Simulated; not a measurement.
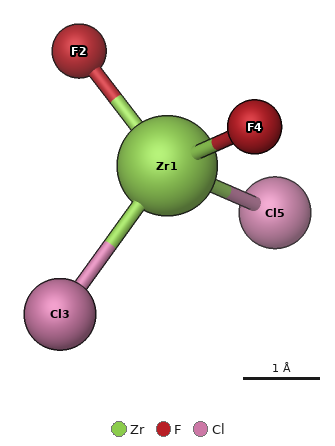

The structure as given in the input (ball-and-stick view, seen at a tilt; atoms are numbered from 1 in the order of the input). Sticks mark near contacts. Bond lengths as drawn: Cl–Zr 2.52 Å and F–Zr 1.98 Å.

**Run report: ZrCl2F2, geometry relaxation**

System: ZrCl2F2.
Method: RKS LDA/def2-SVP.

It belongs to a series of runs on one base structure; here: start relaxed. Figures and captions count atoms from 1; the log counts them from 0 in places.

**The input**
```yaml
crystal:
  periodic: [false, false, false]
  atoms:
    - { symbol: Zr, position_ang: [0.0, 0.0, 0.0] }
    - { symbol: F, position_ang: [0.0, 0.0, 1.98] }
    - { symbol: Cl, position_ang: [2.3764, 0.0, -0.8392] }
    - { symbol: F, position_ang: [-0.9326, 1.6157, -0.6593] }
    - { symbol: Cl, position_ang: [-1.1869, -2.0563, -0.8392] }
basis:
  gaussian: { orbitals: def2-SVP }
hamiltonian:
  xc: lda
relax:
  f_tol: 0.02
  max_steps: 40
```

Run on 2 threads of Arm Neoverse V1, 24 GiB of memory available, shared host.

Launched with:
```bash
dft run input.yaml --threads 2 --pin off --max-ram 3072MiB --backend cpu --events-out ev --progress --plain --runs-dir out
```

**What the program printed**
```
The last accepted step is kept in [file] (removed where the run ends without a failure and the disk answers)
Engine: dft, aarch64-unknown-linux-gnu
Functional definition: SPW92
  exchange = slater_x
  correlation = pw_c
964 factors; their error is unknown
mean field evaluation 1: about -31632.9701 eV, gradient 5.0e1 eV
mean field evaluation 2: about -31480.2521 eV, gradient 3.1e2 eV
mean field evaluation 4: about -31637.0140 eV, gradient 1.4e1 eV
mean field evaluation 8: about -31637.4892 eV, gradient 2.1e-1 eV
mean field evaluation 16: about -31637.4428 eV, gradient 4.1e-4 eV
mean field -31637.44284362 eV, -1162.6545798740 hartree, gradient 6.2e-5 eV, S^2 0.000000; 0 other end points of the search recorded, 0 dependent functions left out
the calculation of the forces begins
reference -31637.44291661 eV, -1162.6545825563 hartree; 32, 32 occupied and 63, 63 virtual orbitals, 964 factors
relax step   1: F+E_penalty+E_count = -31637.44284362 eV  Δ(F+E_penalty+E_count) = +0.000e0 eV  max|allowed force component| = 2.731e0 eV/Å  Δτ_max = 0.0000 Å  (27 SCF iters, accepted)
these checks for a lower state are left out or cut short: starts, cluster_reference, orbital_swaps, neighbouring_geometries, increment
964 factors; their error is unknown
mean field -31638.28127145 eV, -1162.6853915283 hartree, gradient 8.7e-5 eV, S^2 0.000000; 0 other end points of the search recorded, 0 dependent functions left out
the calculation of the forces begins
reference -31638.28134336 eV, -1162.6853941711 hartree; 32, 32 occupied and 63, 63 virtual orbitals, 964 factors
relax step   2: F+E_penalty+E_count = -31638.28127145 eV  Δ(F+E_penalty+E_count) = -8.384e-1 eV  max|allowed force component| = 6.216e-1 eV/Å  Δτ_max = 0.1949 Å  (31 SCF iters, accepted)
these checks for a lower state are left out or cut short: starts, cluster_reference, orbital_swaps, neighbouring_geometries, increment
964 factors; their error is unknown
mean field -31638.29752354 eV, -1162.6859887819 hartree, gradient 1.2e-5 eV, S^2 0.000000; 0 other end points of the search recorded, 0 dependent functions left out
the calculation of the forces begins
reference -31638.29759544 eV, -1162.6859914240 hartree; 32, 32 occupied and 63, 63 virtual orbitals, 964 factors
relax step   3: F+E_penalty+E_count = -31638.29752354 eV  Δ(F+E_penalty+E_count) = -1.625e-2 eV  max|allowed force component| = 1.884e-2 eV/Å  Δτ_max = 0.0288 Å  (28 SCF iters, accepted)
964 factors; their error is unknown
mean field evaluation 32: about -31638.3409 eV, gradient 3.9e-2 eV
```

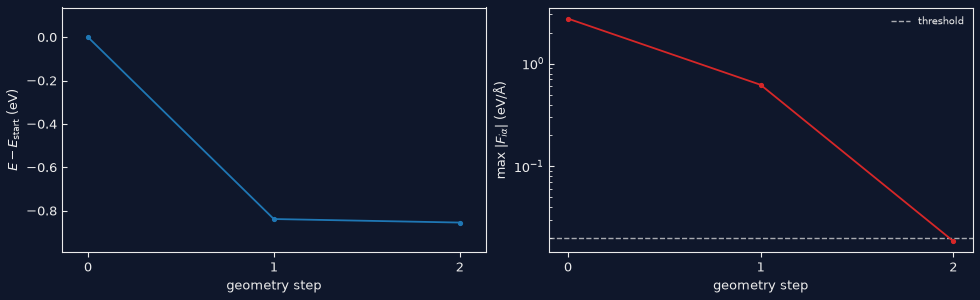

Progress of the relaxation, step by step (the first geometry is step 0 here and step 1 in the log).

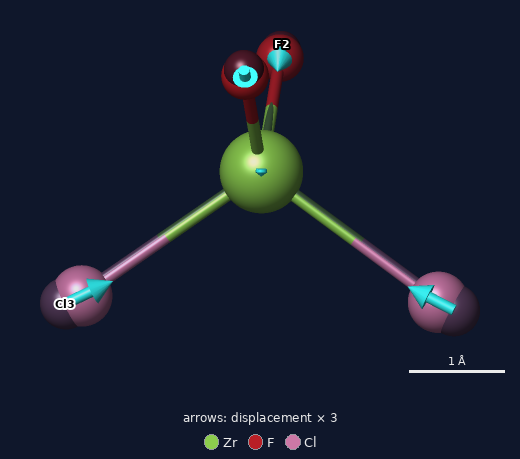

Start (faint) and end (solid) with the displacements as teal arrows, magnified 3 times (ball-and-stick view, seen at a tilt). The two geometries are laid on each other by the best rigid fit. The energy falls by 0.855 eV in 2 geometry steps. Largest force component: 2.7 eV/Å at the start, 0.019 eV/Å at the end. The largest moves after the best rigid fit, 0.18 Å, are those of Cl3 and Cl5. Largest moves by element: Cl 0.18 Å, F 0.12 Å, Zr 0.03 Å. Among the contacts that change: Zr1–Cl3 2.520 → 2.321 Å, Zr1–F2 1.980 → 1.879 Å. (Atoms are counted from 1 in the order of the input.)

```
mean field -31638.29752354 eV, -1162.6859887819 hartree, gradient 1.2e-5 eV, S^2 0.000000; 1 other end points of the search recorded, 0 dependent functions left out
the calculation of the forces begins
reference -31638.29759544 eV, -1162.6859914240 hartree; 32, 32 occupied and 63, 63 virtual orbitals, 964 factors
Total energy: -31638.29759544 eV, -1162.6859914240 hartree
Atom 0 at     0.011798    -0.019493    -0.015504 Å, force    -0.000523     0.001047     0.001017 eV/Å
Atom 1 at     0.000094     0.000178     1.862864 Å, force     0.010983    -0.018841    -0.009806 eV/Å
Atom 2 at     2.199307    -0.025293    -0.792169 Å, force    -0.008085     0.016760     0.013149 eV/Å
Atom 3 at    -0.877450     1.520689    -0.620331 Å, force     0.008204    -0.013997    -0.017346 eV/Å
Atom 4 at    -1.076849    -1.916682    -0.792560 Å, force    -0.010578     0.015031     0.012986 eV/Å
Dipole moment:    -0.002101     0.003719     0.003042 e Å
```

**Trajectory as extended XYZ (Å, eV, eV/Å), 3 frames, from step=1 to step=3**
```
5
Properties=species:S:1:pos:R:3:forces:R:3 step=1 energy=-31637.44284
Zr    0.0000    0.0000    0.0000   -0.0921   0.1830   0.1708
F     0.0000    0.0000    1.9800   -0.0072   0.0114  -2.7309
Cl    2.3764    0.0000   -0.8392   -2.3222   0.0084   0.8244
F    -0.9326    1.6157   -0.6593    1.2740  -2.2080   0.9143
Cl   -1.1869   -2.0563   -0.8392    1.1474   2.0052   0.8213
5
Properties=species:S:1:pos:R:3:forces:R:3 step=2 energy=-31638.28127
Zr    0.0233   -0.0393   -0.0316   -0.3495   0.6216   0.5023
F     0.0048   -0.0083    1.8521    0.0238  -0.0408  -0.1426
Cl    2.1920   -0.0031   -0.7760    0.4706  -0.0224  -0.1799
F    -0.8709    1.5089   -0.6259    0.0760  -0.1311   0.0037
Cl   -1.0923   -1.8987   -0.7762   -0.2209  -0.4273  -0.1834
5
Properties=species:S:1:pos:R:3:forces:R:3 step=3 energy=-31638.29752
Zr    0.0118   -0.0195   -0.0155   -0.0005   0.0010   0.0010
F     0.0001    0.0002    1.8629    0.0110  -0.0188  -0.0098
Cl    2.1993   -0.0253   -0.7922   -0.0081   0.0168   0.0131
F    -0.8774    1.5207   -0.6203    0.0082  -0.0140  -0.0173
Cl   -1.0768   -1.9167   -0.7926   -0.0106   0.0150   0.0130
```

**Summary**

```csv
quantity,value
outcome,converged
total energy,−31638.2976 eV
mean-field energy,−31638.2976 eV
largest force (length of the vector) at the end,0.024 eV/Å
wall time,4.7 s (CPU time 8.9 s)
peak memory,0.14 GiB
```
